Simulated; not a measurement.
## Run report: Hf₃TiO₈, dielectric-response calculation

Hf₃TiO₈ (Cmmm, 12 atoms in the cell), computed with DFT, r2SCAN, plane waves, PAW, no spin polarisation.

The structure was built on a prototype by a generator; it need not be a known phase. The geometry comes from this level: r2SCAN.

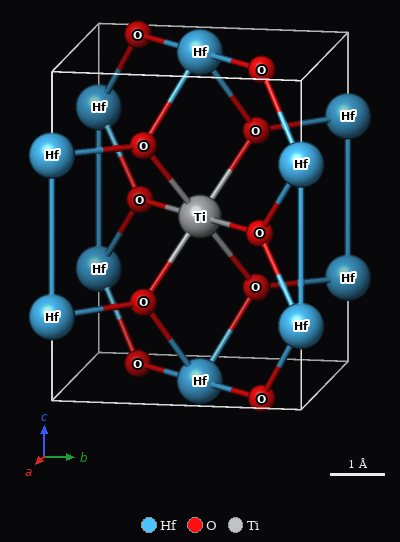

Figure 1. The structure as given in the input (ball-and-stick view of the cell of the calculation, seen slightly off an axis). An atom can appear more than once, as a periodic image. Near neighbours in the periodic cell (some may lie outside the picture): Hf has 6 O at 2.06 to 2.10 Å; Hf has 2 Hf at 3.10 to 3.22 Å and 6 O at 2.08 to 2.09 Å; O has 3 Hf at 2.06 to 2.08 Å; O has 2 Hf at 2.08 to 2.10 Å and 1 Ti at 1.98 to 1.99 Å; Ti has 6 O at 1.98 to 1.99 Å.

Input
```yaml
crystal:
  lattice:
    - [3.3736832361, -3.3801742009, 0.0]
    - [3.3736832361, 3.3801742009, 0.0]
    - [0.0, 0.0, 6.3173253649]
  atoms:
    - { symbol: Hf, position: [0.5, 0.5, 0.0] }
    - { symbol: Hf, position: [0.0, 0.0, 0.7454470673] }
    - { symbol: O, position: [0.1944692606, 0.1944692606, 0.0] }
    - { symbol: O, position: [0.8055307394, 0.8055307394, 0.0] }
    - { symbol: O, position: [0.6907601133, 0.3092398867, 0.7382285142] }
    - { symbol: O, position: [0.3092398867, 0.6907601133, 0.7382285142] }
    - { symbol: Ti, position: [0.5, 0.5, 0.5] }
    - { symbol: Hf, position: [0.0, 0.0, 0.2545529327] }
    - { symbol: O, position: [0.2047793151, 0.2047793151, 0.5] }
    - { symbol: O, position: [0.7952206849, 0.7952206849, 0.5] }
    - { symbol: O, position: [0.6907601133, 0.3092398867, 0.2617714858] }
    - { symbol: O, position: [0.3092398867, 0.6907601133, 0.2617714858] }
kpoints:
  mp_grid: { grid: [4, 4, 4] }
hamiltonian:
  xc: r2scan
scf:
  occupations: { method: fixed }
dielectric: {}
```

What the program printed
```
Engine: dft, x86_64-unknown-linux-gnu
Pseudopotentials: kind: paw
Pseudopotential: Hf, paw, valence charge 26, recommended cutoff 500 eV (meta_gga), Hf.paw
Pseudopotential: O, paw, valence charge 6, recommended cutoff 500 eV (meta_gga), O.paw
Pseudopotential: Ti, paw, valence charge 12, recommended cutoff 500 eV (meta_gga), Ti.paw
Functional definition: r2SCAN
  parameter k0 = 0.174
  parameter k1 = 0.065
  parameter a1 = 4.9479
  exchange = r2scan_x(k0 = k0, k1 = k1, a1 = a1)
  correlation = r2scan_c
Crystal: 12 atoms, lattice volume = 144.081 Å³
Basis set: ecut = 500 eV, 3687 PW (Γ), exchange–correlation on 144×144×192 points (64 copies of the dense FFT grid, shifted against one another)
Bands: 83, of which v1, the nominal top of the filled ones, is band 69 counted from 1 (68 counted from 0)
Symmetry: 8 space group operations
k-points: 36 of 64 (irreducible under 1 space group operation, time reversal used)
Non-local potential: Hf, projectors of the file, l = 0: 3, l = 1: 2, l = 2: 2, l = 3: 3
Non-local potential: O, projectors of the file, l = 0: 2, l = 1: 2, l = 2: 1
Non-local potential: Ti, projectors of the file, l = 0: 3, l = 1: 2, l = 2: 3, l = 3: 1
PAW form: soft (Blöchl's): semilocal exchange-correlation on the pseudo side does not see the compensation charge
PAW frozen core: Hf, regenerated for the run's functional (the file was generated under x = pbe(κ = 0.804, μ = 0.2195149727645171), c = pbe(β = 0.06672455060314922))
PAW frozen core: O, regenerated for the run's functional (the file was generated under x = pbe(κ = 0.804, μ = 0.2195149727645171), c = pbe(β = 0.06672455060314922))
PAW frozen core: Ti, regenerated for the run's functional (the file was generated under x = pbe(κ = 0.804, μ = 0.2195149727645171), c = pbe(β = 0.06672455060314922))
PAW one-centre angular grid: Hf, 974 points (default); XC on 160 Gauss nodes
PAW one-centre angular grid: O, 302 points (default); XC on 160 Gauss nodes
PAW one-centre angular grid: Ti, 590 points (default); XC on 160 Gauss nodes
Initial density: superposition of atomic densities (neutral atoms: chi_scale 0, normalization atom), corrected by the library's trained network
Initial wavefunctions: pseudopotential atomic-orbital guess
Functional: x = r2scan, c = r2scan; τ floored in thin density (d = 2e-4 eV/Å³)
SCF iter   1: F=—  HF=-54274.931072 eV  |F-HF|=—  |Δ(HF+E_count)|=         —  Δρ=1.76e-2  dr2=5.65e-1  dr2_τ=7.99e-1  ethr=1.77e-3  ⟨swp⟩=4.0  Hψ=8757  notcnv=0  defer=339
preconditioner: auto → Resta (q_TF=auto, 2.709 Å⁻¹)  ε∞=4.8  [insulator: Δε(μ)=3.586 eV  Ē_g=18.145 eV  n_scr=40 (ndim 8)  ℏωp=35.3 eV  f_vac=0.071  ε∞_Penn≈4.8]
SCF iter   2: F=—  HF=-54274.993078 eV  |F-HF|=—  |Δ(HF+E_count)|=   6.20e-2  Δρ=6.93e-3  dr2=4.00e-2  dr2_τ=2.00e-2  ethr=4.09e-4  ⟨swp⟩=3.0  Hψ=6087  notcnv=0  defer=381
SCF iter   3: F=—  HF=-54274.991236 eV  |F-HF|=—  |Δ(HF+E_count)|=   1.84e-3  Δρ=3.67e-3  dr2=1.10e-2  dr2_τ=1.26e-3  ethr=2.90e-5  ⟨swp⟩=3.0  Hψ=5183  notcnv=0  defer=421
SCF iter   4: F=—  HF=-54274.991693 eV  |F-HF|=—  |Δ(HF+E_count)|=   4.57e-4  Δρ=1.22e-3  dr2=1.71e-3  dr2_τ=3.08e-4  ethr=7.98e-6  ⟨swp⟩=2.2  Hψ=4052  notcnv=0  defer=430
SCF iter   5: F=—  HF=-54274.990786 eV  |F-HF|=—  |Δ(HF+E_count)|=   9.07e-4  Δρ=2.79e-4  dr2=9.05e-5  dr2_τ=9.21e-6  ethr=1.24e-6  ⟨swp⟩=2.0  Hψ=4659  notcnv=0  defer=432
SCF iter   6: F=—  HF=-54274.990822 eV  |F-HF|=—  |Δ(HF+E_count)|=   3.59e-5  Δρ=2.09e-4  dr2=6.97e-5  dr2_τ=4.86e-6  ethr=6.56e-8  ⟨swp⟩=2.0  Hψ=5076  notcnv=0  defer=330
SCF iter   7: F=—  HF=-54274.990814 eV  |F-HF|=—  |Δ(HF+E_count)|=   8.17e-6  Δρ=8.51e-5  dr2=1.25e-5  dr2_τ=2.97e-7  ethr=5.05e-8  ⟨swp⟩=2.2  Hψ=3985  notcnv=0  defer=306
SCF iter   8: F=—  HF=-54274.991402 eV  |F-HF|=—  |Δ(HF+E_count)|=   5.89e-4  Δρ=2.05e-5  dr2=7.61e-7  dr2_τ=3.16e-8  ethr=9.05e-9  ⟨swp⟩=2.1  Hψ=4623  notcnv=0  defer=306
SCF iter   9: F=—  HF=-54274.991402 eV  |F-HF|=—  |Δ(HF+E_count)|=   3.55e-8  Δρ=9.41e-6  dr2=1.52e-7  dr2_τ=1.16e-8  ethr=5.52e-10  ⟨swp⟩=2.0  Hψ=5055  notcnv=0  defer=306
SCF iter  10: F=—  HF=-54274.991402 eV  |F-HF|=—  |Δ(HF+E_count)|=   1.09e-8  Δρ=2.81e-6  dr2=1.19e-8  dr2_τ=1.46e-9  ethr=1.10e-10  ⟨swp⟩=2.0  Hψ=4557  notcnv=0  defer=306
SCF iter  11: F=—  HF=-54274.991402 eV  |F-HF|=—  |Δ(HF+E_count)|=   3.55e-9  Δρ=1.08e-6  dr2=1.89e-9  dr2_τ=4.13e-10  ethr=8.61e-12  ⟨swp⟩=2.0  Hψ=5166  notcnv=0  defer=306
SCF iter  12: F=—  HF=-54274.991402 eV  |F-HF|=—  |Δ(HF+E_count)|=  5.02e-10  Δρ=3.52e-7  dr2=1.44e-10  dr2_τ=1.57e-11  ethr=1.37e-12  ⟨swp⟩=2.0  Hψ=5166  notcnv=0  defer=306
SCF iter  13: F=-54274.991402 eV  HF=-54274.991402 eV  |F-HF|=2.91e-11  |Δ(HF+E_count)|=  8.00e-11  Δρ=2.15e-7  dr2=4.83e-11  dr2_τ=7.98e-12  ethr=1.00e-12  ⟨swp⟩=9.2  Hψ=10280  notcnv=0
SCF 1 converged in 13 iterations: F = -54274.991402 eV  dr2 = 4.83e-11
  greatest PAW one-centre occupation: 1.000 electrons in one spin orbital (limit 2), on the Ti atom at site 6 (counted from 0), in its partial waves of l = 0
the response reads at least the filled bands of the reference SCF and the lowest empty band at each k-point, and that SCF's band table does not vouch for those bands. The notice of the band table in this run's record says why
NSCF: frozen V_eff on 1 k-points
NSCF: frozen V_eff on 1 k-points
DFPT response loops at Γ: preconditioner auto → Resta (q_TF=auto, 2.709 Å⁻¹)  ε∞=4.5 (no band partly filled); β = 1.00, the filter's whole step (`scf.mixing.beta` (0.50) is not read by the response loops at its default; to damp them type it under 1.00, their step now; it binds the ground state too); Broyden in place of MSR1
── the response to a field inside a basis, on 6×6×6 k-points: an SCF that follows is theirs, and a resumed run solves both again ──
Bands: 70, of which v1, the nominal top of the filled ones, is band 69 counted from 1 (68 counted from 0)
k-points: 36 of 216
Initial density: handed on by an earlier stage of this run
Initial wavefunctions: pseudopotential atomic-orbital guess (no wavefunctions were taken with the density)
Eigensolver: Dense (36 Hₖ)
SCF iter   1: F=—  HF=-54274.800798 eV  |F-HF|=—  |Δ(HF+E_count)|=         —  Δρ=4.05e-4  dr2=5.42e-5  dr2_τ=8.06e-5  ethr=1.00e-1
preconditioner: auto → Resta (q_TF=auto, 2.709 Å⁻¹)  ε∞=6.2  [insulator: Δε(μ)=3.080 eV  Ē_g=15.472 eV  n_scr=40 (ndim 8)  ℏωp=35.3 eV  f_vac=0.076  ε∞_Penn≈6.2]
SCF iter   2: F=—  HF=-54274.800852 eV  |F-HF|=—  |Δ(HF+E_count)|=   5.43e-5  Δρ=1.98e-4  dr2=1.01e-5  dr2_τ=6.50e-6  ethr=3.93e-8
SCF iter   3: F=—  HF=-54274.800869 eV  |F-HF|=—  |Δ(HF+E_count)|=   1.69e-5  Δρ=7.64e-5  dr2=3.09e-6  dr2_τ=1.06e-6  ethr=7.31e-9
SCF iter   4: F=—  HF=-54274.800871 eV  |F-HF|=—  |Δ(HF+E_count)|=   2.08e-6  Δρ=1.05e-5  dr2=1.25e-7  dr2_τ=2.67e-8  ethr=2.24e-9
SCF iter   5: F=-54274.800871 eV  HF=-54274.800871 eV  |F-HF|=2.50e-8  |Δ(HF+E_count)|=   6.52e-8  Δρ=5.12e-6  dr2=2.02e-8  dr2_τ=2.96e-9  ethr=9.09e-11
SCF 1 converged in 5 iterations: F = -54274.800871 eV  dr2 = 2.02e-8
DFPT response loops at Γ: preconditioner auto → Resta (q_TF=auto, 2.709 Å⁻¹)  ε∞=4.4 (no band partly filled); β = 1.00, the filter's whole step (`scf.mixing.beta` (0.50) is not read by the response loops at its default; to damp them type it under 1.00, their step now; it binds the ground state too); Broyden in place of MSR1
SCF converged after 13 iterations
Free energy (F): -54274.991402 eV
Harris-Foulkes:  -54274.991402 eV  (|F-HF|=2.91e-11)
Internal energy: -54274.991402 eV  (E = F + TS)
E sigma→0 (E₀):  -54274.991402 eV
Fermi energy:    11.394457 eV
--- Per-component energies (eV) ---
  E_band       = -510.028914
  E_kinetic    = 2946.006880
  E_local      = -21497.310895  (includes V_loc(G=0)·N_el)
  E_nonlocal   = -3360.031903
  E_hartree    = 9680.046139
  E_xc         = -1532.723661
  E_vxc        = -1860.969147  (∫ρ·V_xc dr)
  E_paw        = -23190.339127  (= ΣΔE_a)
  E_vpaw       = 3795.678501  (= ΣTr[D̂ρ^β])
  E_aug_tail   = 0.008201  (compensation charges beyond the density's cutoff)
  E_vtau       = 106.497261  (kinetic-family band-sum trace: ∫τ·v_τ [+ j·A + Jᵃ·Aᵃ] dr)
  E_ewald      = -17321.102616
  E_core_change = 0.455581  (= ΣΔE_core)
  E_smearing   = -0.000000  (= −TS)
  E_closure    = 0.000000  (closes the sum)
  Σ components = -54274.991402   (vs F -54274.991402, Δ=0.00e0)
--- Band table (eV; the first three rows and the last of 36) ---
  k-point 0: bands = ["-50.6997", "-50.6184", "-50.5916", "-47.6966", "-22.9049", "-22.8363", "-22.8148", "-19.1991", "-18.9480", "-18.9165", "-18.8215", "-18.7095", "-18.6776", "-18.6676", "-18.6389", "-18.4650", "-7.4139", "-6.5996", "-6.3290", "-6.0678", "-6.0336", "-5.8796", "-5.5527", "-5.5192", "0.9570", "0.9594", "0.9738", "0.9790", "0.9947", "1.0012", "1.0060", "1.0534", "1.0604", "1.0711", "1.0716", "1.0753", "1.0770", "1.0871", "1.0876", "1.1039", "1.1116", "1.1166", "1.1232", "1.1250", "1.1548", "5.7499", "6.2001", "6.8749", "7.1272", "7.2906", "7.6729", "7.6952", "7.8726", "8.0312", "8.0958", "8.1078", "8.7871", "9.1171", "9.3008", "9.3128", "9.3659", "9.4582", "9.6444", "10.0564", "10.4434", "10.6596", "10.9223", "10.9918", "11.3945", "14.4000", "14.7366", "14.8665", "15.5051", "16.4536", "16.8228", "17.2568", "17.4736", "17.5861", "17.8028", "17.8291", "18.3359", "18.5404", "18.8146"]
  k-point 1: bands = ["-50.6996", "-50.6147", "-50.5954", "-47.6967", "-22.9011", "-22.8361", "-22.8148", "-19.1001", "-18.9287", "-18.9148", "-18.8305", "-18.7264", "-18.6954", "-18.6522", "-18.6430", "-18.5791", "-7.2383", "-6.5006", "-6.2823", "-6.2201", "-5.9932", "-5.8974", "-5.6665", "-5.5969", "0.9572", "0.9597", "0.9702", "0.9798", "0.9946", "1.0002", "1.0053", "1.0600", "1.0649", "1.0718", "1.0749", "1.0808", "1.0824", "1.0866", "1.0871", "1.0998", "1.1048", "1.1070", "1.1137", "1.1253", "1.1465", "5.9986", "6.3764", "7.0424", "7.1514", "7.3928", "7.5231", "7.5927", "7.6748", "7.9218", "7.9337", "8.2823", "8.2861", "9.2034", "9.2449", "9.4726", "9.6004", "9.7082", "10.0594", "10.1160", "10.1331", "10.3536", "10.6842", "10.8213", "11.2981", "14.5493", "14.6666", "14.9235", "15.7232", "16.5934", "16.6892", "17.0010", "17.5872", "17.5939", "17.6925", "17.8720", "18.2270", "18.7155", "19.1294"]
  k-point 2: bands = ["-50.6996", "-50.6078", "-50.6023", "-47.6967", "-22.8972", "-22.8359", "-22.8148", "-18.9131", "-18.9044", "-18.8873", "-18.8305", "-18.8161", "-18.7493", "-18.7053", "-18.6461", "-18.6448", "-6.8827", "-6.7001", "-6.3279", "-5.9999", "-5.9976", "-5.8938", "-5.8540", "-5.7391", "0.9574", "0.9600", "0.9668", "0.9806", "0.9945", "0.9992", "1.0045", "1.0696", "1.0743", "1.0749", "1.0812", "1.0818", "1.0837", "1.0896", "1.0907", "1.0924", "1.0947", "1.0985", "1.0990", "1.1262", "1.1357", "6.5273", "6.7325", "6.7580", "6.9497", "7.4017", "7.5049", "7.5539", "7.6944", "7.7636", "7.8125", "8.2310", "8.3516", "9.0723", "9.0816", "9.6777", "9.7787", "9.8345", "10.0163", "10.1392", "10.2093", "10.3201", "10.4391", "10.7051", "11.0625", "14.5980", "14.6674", "14.9838", "15.9379", "16.5854", "16.7326", "16.8683", "17.3730", "17.5445", "17.5824", "18.1429", "18.2348", "18.8526", "18.8831"]
  k-point 35: bands = ["-50.6994", "-50.6078", "-50.6024", "-47.6967", "-22.8969", "-22.8371", "-22.8163", "-18.9284", "-18.9219", "-18.8783", "-18.8369", "-18.8149", "-18.7531", "-18.7106", "-18.6383", "-18.6378", "-6.5758", "-6.4830", "-6.3711", "-6.1839", "-6.0603", "-5.9718", "-5.9216", "-5.8004", "0.9545", "0.9579", "0.9691", "0.9875", "0.9961", "1.0013", "1.0106", "1.0697", "1.0755", "1.0766", "1.0799", "1.0827", "1.0860", "1.0905", "1.0913", "1.0923", "1.0925", "1.0925", "1.0946", "1.1143", "1.1239", "6.5045", "6.6335", "6.7391", "6.8521", "7.0023", "7.1363", "7.2192", "7.3105", "8.7718", "8.7934", "8.8003", "8.9736", "9.4047", "9.6404", "9.6663", "9.7310", "9.7396", "9.9355", "9.9869", "9.9991", "10.0021", "10.2692", "10.4113", "10.4359", "14.6685", "14.7769", "15.0139", "16.0585", "16.7170", "17.0362", "17.2933", "17.5559", "17.5594", "17.5813", "17.8261", "17.8463", "18.4478", "18.6022"]
--- Dielectric response (ions clamped): 3 representative field directions + reference, inside a basis on a mesh of 216 k-points (Σ response iterations 18) ---
  ε∞ (high-frequency dielectric tensor):
        4.842913    -0.000000    -0.000000
       -0.000000     4.651618    -0.000000
       -0.000000    -0.000000     5.334909
  Born effective charges Z* (e; rows j = field, columns β = displacement):
    site 0:
         5.99942    0.00000   -0.00000
        -0.00000    4.06068   -0.00000
        -0.00000    0.00000    7.04787
    site 1:
         5.13220   -0.00000   -0.00000
         0.00000    6.16743    0.00000
        -0.00000    0.00000    6.05740
    site 2:
        -4.05578    0.00000    0.00000
         0.00000   -1.37111    0.00000
         0.00000    0.00000   -3.27376
    site 3:
        -4.05578    0.00000    0.00000
         0.00000   -1.37111    0.00000
         0.00000    0.00000   -3.27376
    site 4:
        -1.33921   -0.00000    0.00000
        -0.00000   -4.02624    0.37458
         0.00000    0.23216   -3.36272
    site 5:
        -1.33921    0.00000    0.00000
         0.00000   -4.02624   -0.37458
         0.00000   -0.23216   -3.36272
    site 6:
         6.47727   -0.00000   -0.00000
        -0.00000    5.06041   -0.00000
        -0.00000    0.00000    6.49349
    site 7:
         5.13220   -0.00000   -0.00000
         0.00000    6.16743    0.00000
        -0.00000    0.00000    6.05740
    site 8:
        -4.63635   -0.00000    0.00000
         0.00000   -1.30438    0.00000
         0.00000   -0.00000   -2.82889
    site 9:
        -4.63635   -0.00000    0.00000
         0.00000   -1.30438    0.00000
         0.00000   -0.00000   -2.82889
    site 10:
        -1.33921    0.00000    0.00000
         0.00000   -4.02624   -0.37458
         0.00000   -0.23216   -3.36272
    site 11:
        -1.33921   -0.00000    0.00000
        -0.00000   -4.02624    0.37458
         0.00000    0.23216   -3.36272
  Z* charge neutrality: 4.100e-3 e pre-enforcement
  solved inside a basis spanned on kpoints, on 6×6×6 k-points, taken by the longest dipole's decay: ε∞ is read to err by 2.2e-2, Z* by 1.5e-1 e (field_mesh: kpoints solves on kpoints); Z* is corrected for what the basis lacks
```

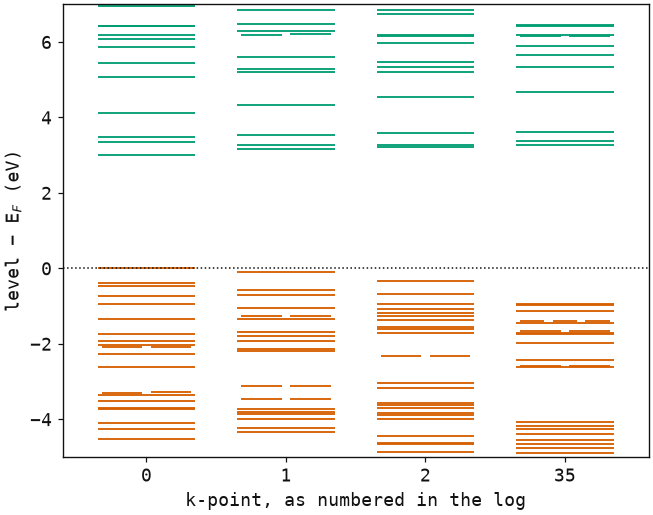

Figure 2. Kohn–Sham levels near the Fermi level (dotted) at the few k-points that the log prints; levels within 0.02 eV of each other stand side by side. Among these points the highest filled and lowest empty levels are 3.01 eV apart, which is the gap on the mesh.

Key numbers

| quantity | value |
| --- | --- |
| outcome | converged |
| space group (tolerance 0.01 Å) | Cmmm (65) |
| electrons treated | 138 |
| free energy | −54274.9914 eV |
| Fermi energy | 11.394 eV |
| gap on the k-point mesh | 3.00 eV |
| ε∞ (xx, yy, zz) | 4.84, 4.65, 5.33 |
| Born charges (mean of the diagonal) | Ti7 (6.01 e); Hf2, Hf8 (5.79 e); Hf1 (5.70 e); O9, O10 (−2.92 e); O5, O6, O11, O12 (−2.91 e); O3, O4 (−2.90 e) |
| hardware | 1 × NVIDIA H100 80GB HBM3, 2 threads of AMD EPYC (Zen 3), 1656 GiB of memory available, shared host |
| wall time | 93 s (CPU time 2.2 min) |
| peak memory | 3.5 GiB |

Notes

Spin–orbit coupling is left out, which matters for Hf.
